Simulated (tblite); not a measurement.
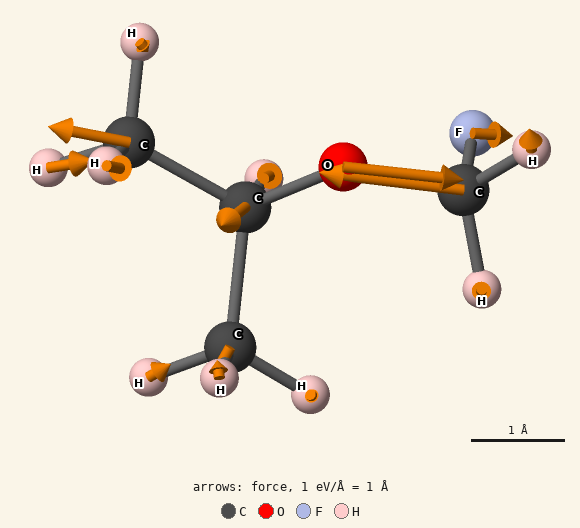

Starting geometry of C$_{4}$H$_{9}$FO with the computed forces as orange arrows. Style: ball-and-stick. Shown face on.

Level of theory: GFN2-xTB geometry optimisation, gas phase in tblite 0.8.0. 

Question: What follows when this structure is relaxed?

Answer: It isn't relaxed: the largest force vector, on a C atom, is 1.61 eV/Å. The final displacements have little in common with the starting forces (cosine between the two patterns 0.11). Over 88 geometry steps the energy falls by 11.0 kJ/mol. The F atom moves most after the best rigid fit: 0.37 Å. By element the largest moves are F 0.37 Å, H 0.36 Å, C 0.10 Å, O 0.07 Å. Near-neighbour distances that change, for instance: C–O 1.414 → 1.358 Å, C–F 1.362 → 1.384 Å, C–H 1.105 → 1.086 Å, C–H 1.083 → 1.099 Å. Bond angles that change, for instance: O–C–F 107.7° → 111.4°, F–C–H 108.8° → 105.1°, C–C–H 112.2° → 109.7°.

Run time: the GFN2-xTB geometry optimisation behind this (15 atoms in its input) took 0.59 s on one thread of Arm Neoverse N1, with a peak memory of 0.18 GiB. The host was shared, so the time is rough.
